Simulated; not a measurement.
# Settings and their price: MgS(100) slab (72 atoms)

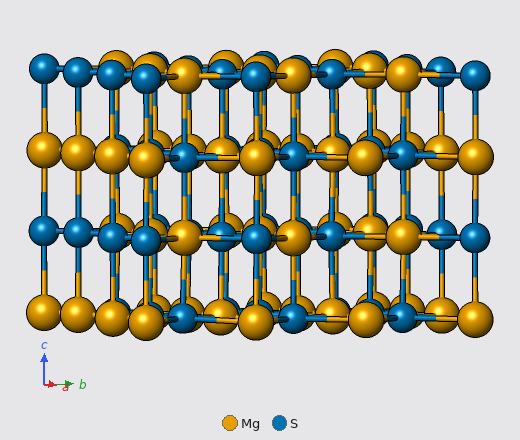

The cell (magnesium orange, sulfur blue). Some periodic images of atoms are drawn too.

The cell holds 72 atoms: 36 Mg and 36 S. Cell: a = 11.031 Å, b = 11.031 Å, c = 21.800 Å, α = 90.0°, β = 90.0°, γ = 90.0°. It derives from MgS (rock-salt). Rock-salt MgS (a = 5.2 Å), (100) slab of 4 repeat layers, 3 x 3 surface cells, 14 Å of vacuum; not relaxed, displaced by a Gaussian of 0.02 Å. Vacuum lies along c.

Geometry: as built.

Reference run: Kohn-Sham DFT, PBE, PAW (set soft_2), plane waves, cutoff 420 eV, Γ point, fixed occupations.

| Item | Value |
| --- | --- |
| r.m.s. force component | 0.2823 eV/Å |
| gap (highest filled to lowest empty level) | 2.862 eV |
| SCF cycles | 7 |
| time | 29 s on 4 threads of Arm Neoverse V2, shared host |

Q: Estimate how much each variant changes the results, and its time and memory.
- own harder PAW set (620 eV)
- support functions low
- isolated slab (cell lengthened by the program)
- cutoff 300 eV
- k-mesh 2×2×1
- charge -1 (smearing 0.025 eV, spin polarised)
- functional r2SCAN (500 eV)
- cutoff 500 eV
- repeat of the reference

Each row is set against the plane-wave reference (Kohn-Sham DFT, PBE, PAW (set soft_2), plane waves; r.m.s. force component 0.282 eV/Å). Energies are set beside the reference only for runs with its functional, potentials and electron count. Times are for 4 threads of Arm Neoverse V2, shared host. The reference's time includes ELF and grids, which some other runs skip.

```
                                           run  Δ force, r.m.s. (meV/Å)  share of r.m.s. force (%)  Δ energy (meV/atom)  Δ gap (eV)  cycles     time  host memory (GiB)
                                     reference                        -                          -                    -           -       7     29 s                2.7
                   own harder PAW set (620 eV)                    0.669                      0.237                    -     -0.0038      10     53 s                5.4
                         support functions low                    0.791                       0.28               -0.459      2.0e-4      14     93 s                3.3
isolated slab (cell lengthened by the program)                    0.212                      0.075              -2.0e-4      0.0022       8     57 s                4.7
                                 cutoff 300 eV                    0.711                      0.252                 14.8      0.0034       8     17 s                1.8
                                  k-mesh 2×2×1                     19.0                       6.74                -41.1      -0.162       7  2.1 min                6.3
 charge -1 (smearing 0.025 eV, spin polarised)                     18.7                       6.64                    -           -      14     47 s                4.4
                    functional r2SCAN (500 eV)                     25.7                       9.09                    -       0.706       7     66 s                6.1
                                 cutoff 500 eV                     0.04                      0.014               -0.162           0       7     35 s                3.4
                       repeat of the reference                    0.001                     2.0e-4                    0           0       7     26 s                2.7
```

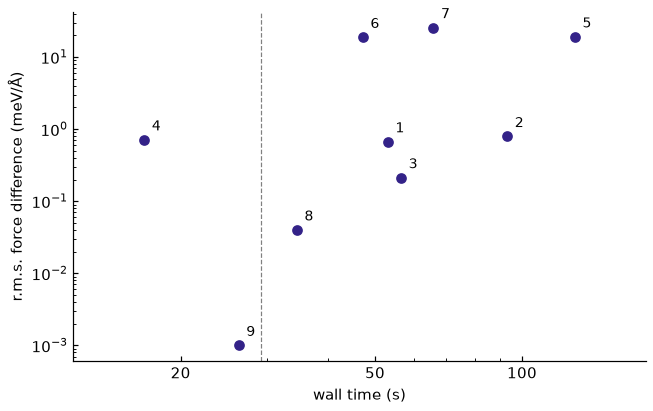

Force difference from the reference against wall time; the dashed line marks the reference's time. Points: 1 own harder PAW set (620 eV); 2 support functions low; 3 isolated slab (cell lengthened by the program); 4 cutoff 300 eV; 5 k-mesh 2×2×1; 6 charge -1 (smearing 0.025 eV, spin polarised); 7 functional r2SCAN (500 eV); 8 cutoff 500 eV; 9 repeat of the reference.

Among the changes of functional, dispersion, potentials or spin set against this reference, functional r2SCAN (500 eV) moves the forces most, by 26 meV/Å r.m.s. (9.1 %). Among numerical settings the force difference runs from 0.04 meV/Å (cutoff 500 eV) to 19 meV/Å (k-mesh 2×2×1). The tighter setting k-mesh 2×2×1 moves forces by 6.7 %, so the reference isn't converged in that respect. At 72 atoms the run with support functions low takes roughly 3.2 times the time of plane waves (whose run also made extra analyses, so the like-for-like ratio is larger), in 14 SCF cycles against 7. Differences between support functions and plane waves include what basis error the plane-wave run still has. 

[Logs are printed without paths, hosts, clocks, repeated set-up lines and the standing remarks that a program may print on its own settings, such as how far it seeks lower states.]

[Hosts, paths, dates, database ids (printed as entryN), source tags and the programs' standing remarks are cut or masked in the printed files.]
